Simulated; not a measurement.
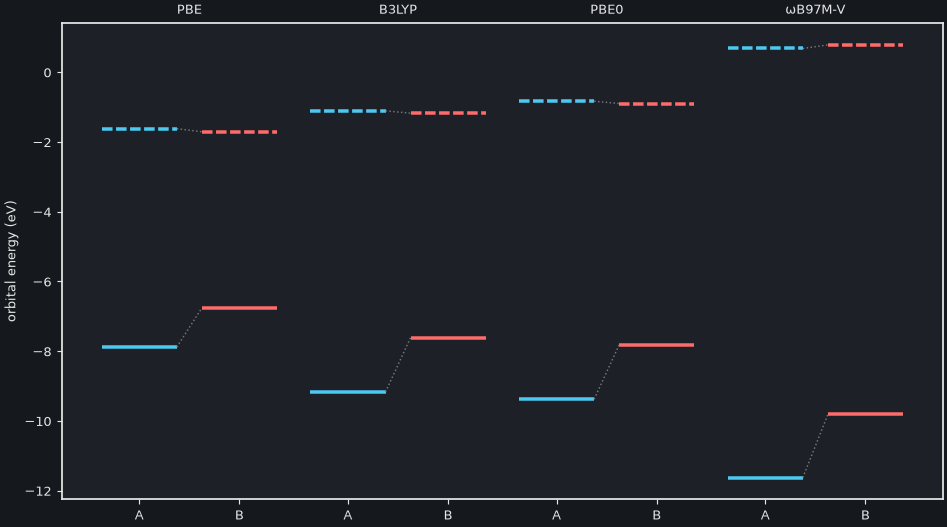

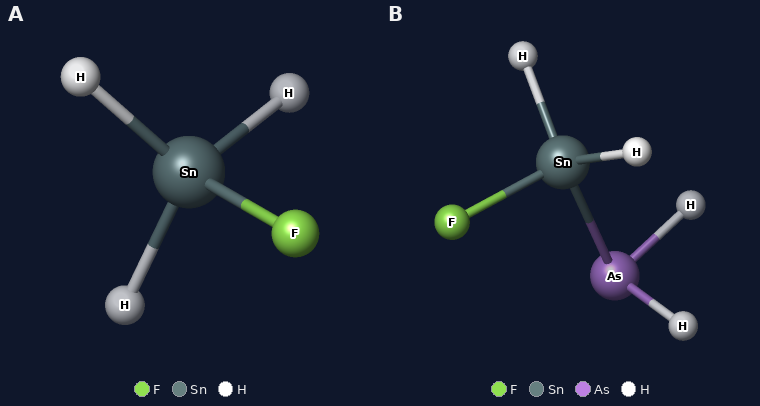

One change: A, SnH₃F (SMILES [F][SnH3]), becomes B, SnAsH₄F (SMILES [F][SnH2][AsH2]). H on Sn is replaced by AsH₂. HOMO (solid) and LUMO (dashed) computed in def2-TZVPP at PBE0-D4/def2-TZVP geometries, both minima by their frequencies, gas phase. Empty levels above zero depend strongly on the basis.

What does the change do to HOMO and LUMO?

Answer. PBE: the HOMO rises by 1.12 eV, the LUMO falls by 0.09 eV, and the separation goes from 6.26 to 5.05 eV. B3LYP: the HOMO rises by 1.56 eV, the LUMO falls by 0.07 eV, and the separation goes from 8.06 to 6.44 eV. PBE0: the HOMO rises by 1.56 eV, the LUMO falls by 0.07 eV, and the separation goes from 8.54 to 6.92 eV. ωB97M-V: the HOMO rises by 1.81 eV, the LUMO rises by 0.10 eV, and the separation goes from 12.31 to 10.60 eV.

Do the functionals agree on the effect?

Answer. Not on every direction; the HOMO shift lies between 1.12 and 1.81 eV and the LUMO shift between −0.09 and 0.10 eV, while the separations themselves differ by up to 6.0 eV between functionals.

Caveats: core potentials past krypton; spin-orbit coupling is left out, and with Sn it can shift these values.
